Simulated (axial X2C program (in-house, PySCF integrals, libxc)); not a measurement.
Run report: DbP, relativistic diatomic calculation

DbP, single determinant with M_S = 1 and |Λ| = 2 (not the lowest found). Computed at this level: PBE0, spin-free X2C-1e, Db dyall-cv3z, P dyall-v3z (cores contracted) (axial X2C program (in-house, PySCF integrals, libxc)).

## The input
```
{"zs": [105, 15], "q": 0, "bas": ["dyall-cv3z", "dyall-v3z"], "levels": ["PBE0", "HF", "LDA"], "cc": true, "r0": 2.38, "thr": -1.0, "nmax": 90, "npts": 10, "nst": 2, "ntry": 6}
```

The line is the task of a batch: nuclear charges, charge, bases, the levels to run, a first guess of the distance and further settings. This report covers PBE0 without spin-orbit coupling. The log is that of the reference distance 2.18 Å, started from orbitals converged before.

The run was one of a batch that the task file lists, launched with:
```bash
python <driver script> task.json out
```

## Output
```
spin-free X2C-1e  PBE0
basis functions 268  fitting functions 1246  grid points 5080
iter        total energy     max residual
   1     -39863.864340197     3.68e-05
   2     -39863.864340214     4.66e-05
   3     -39863.864340229     3.28e-05
   4     -39863.864340233     2.85e-05
   5     -39863.864340236     6.25e-06
converged
one-electron -54611.47278083  Coulomb 15017.07881440  exact exchange -159.89229279  xc functional -491.89647882  nuclear repulsion 382.31839780
```

## The points of the curve

```tsv
R (Å)	E (hartree)	dipole (D; origin at the first atom, positive when the second is positive)	highest filled (eV)	lowest empty (eV)
2.049	−39863.850070	−4.28	−4.98	−3.10
2.115	−39863.860318	−4.46	−5.06	−3.15
2.180	−39863.864340	−4.61	−5.14	−3.20
2.256	−39863.863075	−4.74	−5.23	−3.26
2.333	−39863.857132	−4.85	−5.33	−3.31
```

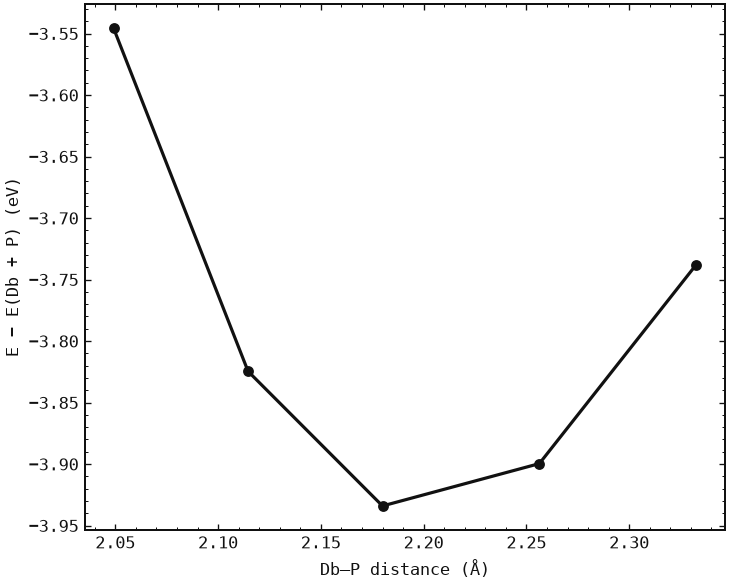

*Energy at 5 bond lengths, for one set of occupations held fixed; the line joins the points.*

A polynomial of degree 3 through 5 points gives rₑ = 2.200 Å, ωₑ = 520.6 cm⁻¹ and Bₑ = 0.1254 cm⁻¹. The minimum lies 3.94 eV below Db + P, each computed as one determinant at the same level.

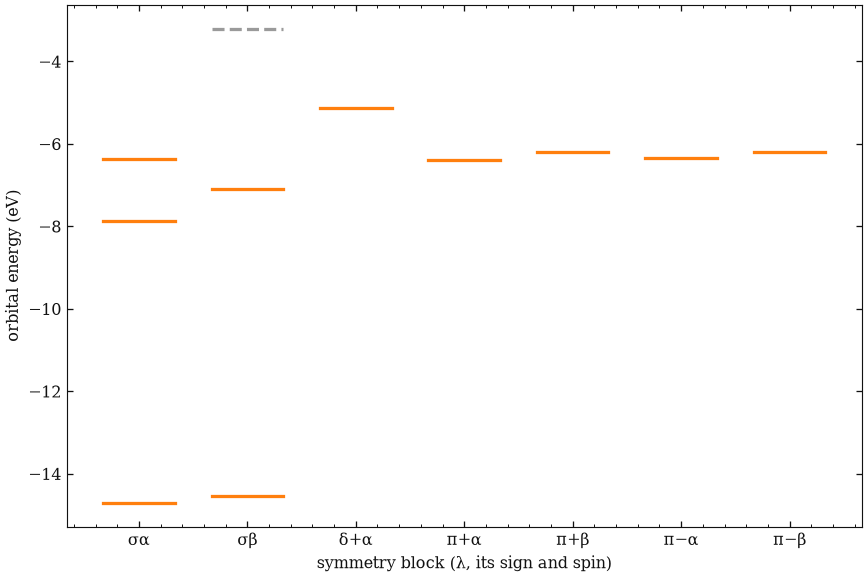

*Orbital energies near the frontier at 2.18 Å, filled (solid) and empty (dashed); a label such as π−α means λ = −1 and α spin.*

The highest filled orbital (δ+α; 99 % Db d) lies at −5.14 eV, the lowest empty one (σβ; 40 % Db s, 35 % Db d) at −3.20 eV.

## Results in brief

| quantity | value |
| --- | --- |
| outcome | converged |
| bond length rₑ | 2.200 Å |
| ωₑ | 520.6 cm⁻¹ |
| energy at the minimum | −39863.86455 hartree |
| depth below the fragments | 3.94 eV |
| largest ⟨S²⟩ along the curve | 2.08 |
| hardware | 1 thread of Arm Neoverse V1, 24 GiB of memory available, shared host |
| wall time | 22 s |
| peak memory | 0.76 GiB |

## Remarks

To bear in mind: 5 of the 10 points asked for were kept.
